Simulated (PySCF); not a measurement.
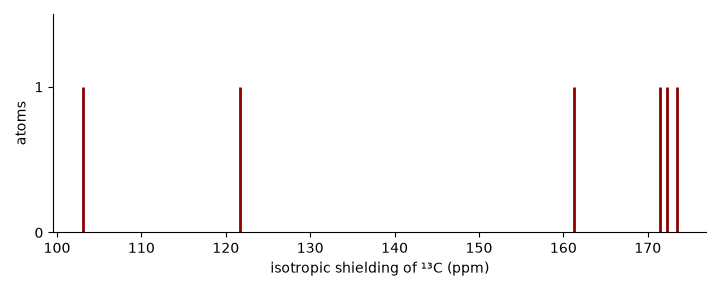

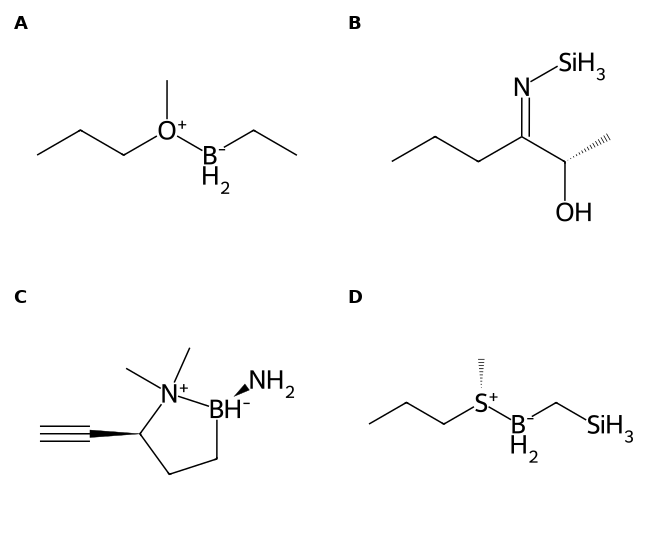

The sticks are computed shieldings of one of the molecules, for one fixed geometry (GFN2-xTB) with near-equal lines merged to their mean. Low shielding means a high chemical shift. Method: GIAO PBE0/pcSseg-1 NMR shielding, non-relativistic, gas phase (PySCF 2.14.0).

Which molecule gives this pattern?

Answer. A, `CC[BH2-][O+](C)CCC`. Its 6 C atoms give lines at 103.1, 121.7, 161.3, 171.4, 172.3, 173.4 ppm.

The geometry is semi-empirical. Around B, Si such bond lengths and angles can be off by a tenth of an ångström or more and by several degrees, and values that hang on the shape move with them.

Time and hardware: 4 timed runs behind this (PBE0/pcSseg-1 NMR shielding; inputs of 24 to 25 atoms) took 90 s to 2.1 min of wall time each, on one thread of Arm Neoverse N1. The hosts were shared with other jobs, which can slow a run.
